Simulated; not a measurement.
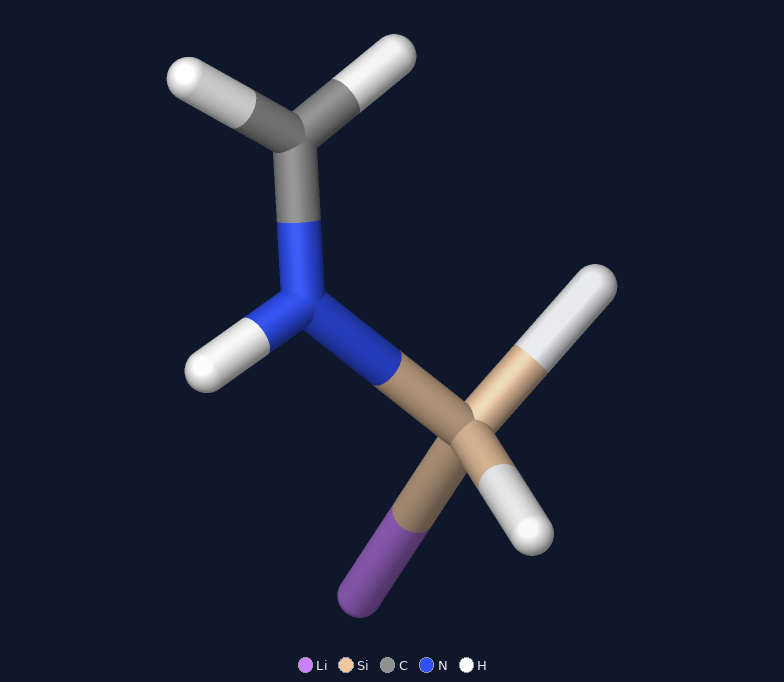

State: charge +1, singlet. The computed structure is the end point of a PBE0-D4/def2-TZVP optimisation. No frequency run is at hand to confirm it as a minimum. Method: RHF-CCSD(T), frozen core/def2-TZVPP.

**Give the T1 diagnostic at this level.**

0.016.

Run time: the CCSD(T)/def2-TZVPP run behind this (9 atoms in its input) took 51 s on 2 threads of Arm Neoverse V2. The host was shared with other jobs. The program was a development build.
